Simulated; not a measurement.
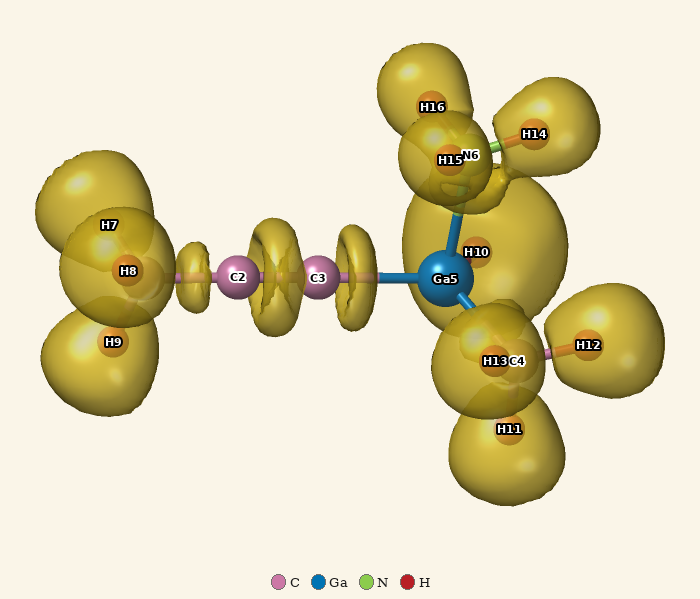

The picture shows: C4H10GaN. Isosurface of the electron localisation function at 0.8 (yellow), seen across its widest extent. Core shells and regions of very low density are left out.

Geometry: r2SCAN-D4/def2-SVP.

Method: isolated molecule in a Gaussian basis; Kohn-Sham density functional theory, functional PBE0.

```xyz
16

C     2.1314    1.3040   -0.2776
C     0.9211    0.4988   -0.2156
C    -0.0951   -0.1900   -0.1771
C    -3.2031   -0.6667   -1.2897
Ga   -1.7172   -1.2616   -0.1273
N    -2.3666   -0.5127    1.7788
H     2.8606    1.0030    0.4933
H     1.9160    2.3759   -0.1317
H     2.6270    1.1996   -1.2573
H    -1.5399   -2.7828    0.2361
H    -3.0020   -0.9475   -2.3368
H    -4.1646   -1.1302   -1.0121
H    -3.3262    0.4291   -1.2698
H    -3.2366   -0.9174    2.1287
H    -2.4893    0.5000    1.7221
H    -1.6366   -0.6874    2.4717
```

Identify the bonds, lone pairs and shells in this picture.

Answer. The ELF exceeds this value in two regions between bonded C–C atoms (shared pairs), seven regions around hydrogen nuclei, two lobes of the valence shell of C pointing towards Ga (polar bonds) and one joined region spread over several atoms (H, N), in which their bonds and any lone pairs are merged.

Values along some short contacts:
C–C (1.23 Å): the ELF peaks at about 0.85 between the atoms; a multiple bond. C–Ga (1.94 Å): the ELF peaks at about 0.95 in the valence shell of C, 0.7 Å from its nucleus, and is about 0.50 at the midpoint.

Run time: the run behind this (16 atoms in its input) took 6.9 s of wall time on 4 threads of Arm Neoverse V1. The command was `dft run input.yaml --threads 4 --pin off --max-ram 7830MiB --events-out events.jsonl --progress --plain --runs-dir runs`. The host was shared with other jobs. The program was a development build.
